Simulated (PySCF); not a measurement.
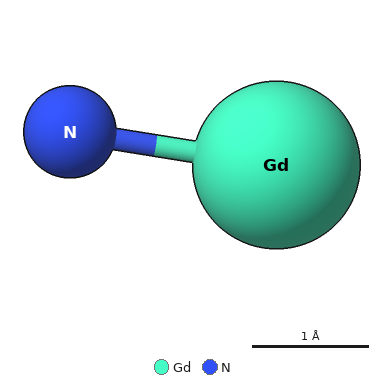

A diatomic species, drawn at its SCS-MP2/x2c-TZVPall (ROHF) bond length. The species is neutral and a spin octet. Singly occupied orbitals: π↑↑ δ↑↑ φ↑↑ σ↑. Program: PySCF 2.14.0; spin-free X2C-1e, Gaussian nucleus.

Give the equilibrium distance, the harmonic wavenumber and the dissociation energy to ground-configuration atoms with LDA/x2c-TZVPall (UKS); MP2/x2c-TZVPall (ROHF); SCS-MP2/x2c-TZVPall (ROHF).

The species is GdN.

| level | r_e (Å) | ω_e (cm⁻¹) | D_e (eV) |
| --- | --- | --- | --- |
| LDA/x2c-TZVPall (UKS) | 1.750 | 844 | 6.48 |
| MP2/x2c-TZVPall (ROHF) | 1.816 | 761 | 4.93 |
| SCS-MP2/x2c-TZVPall (ROHF) | 1.815 | 767 | 4.56 |
